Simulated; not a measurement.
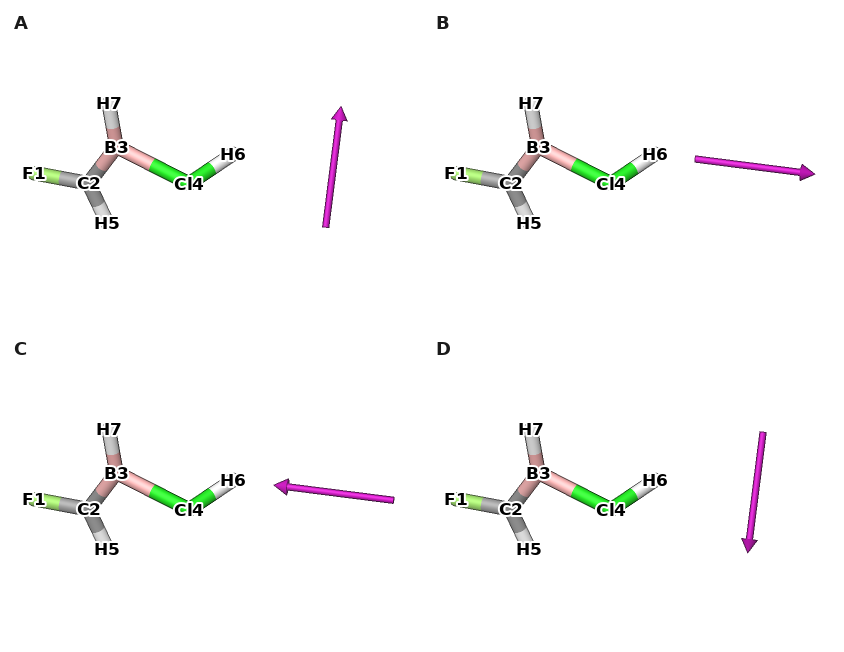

The same molecule four times, each with an arrow. The computed structure is the end point of a PBE-D4/def2-SVP optimisation. No frequency run is at hand to confirm it as a minimum. Method: RKS PBE-D4/def2-SVP.

Question: Which arrow points along the dipole moment, from the negative to the positive end?

Answer: B. The dipole moment is 4.83 D; it points from the side of F1 to the side of H6 (the outermost atoms at the two ends).

Time and hardware: the run behind this (7 atoms in its input) took 19 s (wall time) on 2 threads of Arm Neoverse V2. The host was shared, and the program was a development build.
